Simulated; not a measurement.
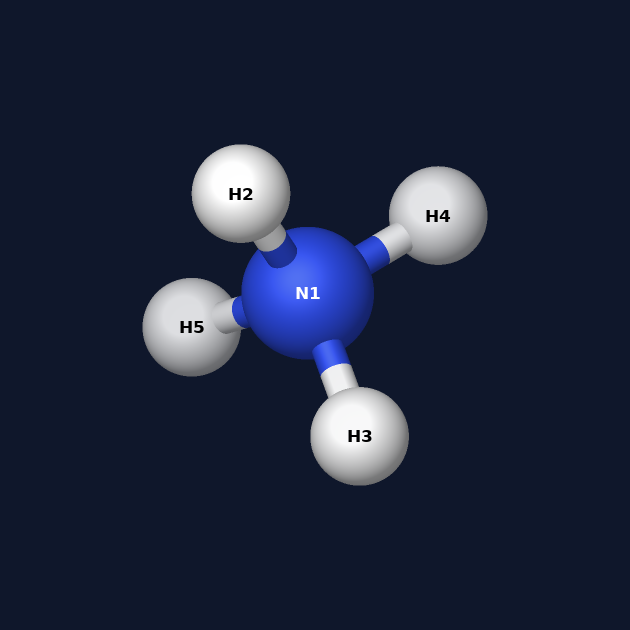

State: charge +1, singlet. The computed structure is the end point of a PBE0-D4/def2-TZVP optimisation. No frequency run is at hand to confirm it as a minimum.

What are the angles H2–N1–H3?

| angle | degrees |
| --- | --- |
| H2–N1–H3 | 109.5 |

Time and hardware: the PBE0-D4/def2-TZVP relaxation behind this (5 atoms in its input) took 0.75 s of wall time on 4 threads of Arm Neoverse V2. The host was shared, and the program was a development build.
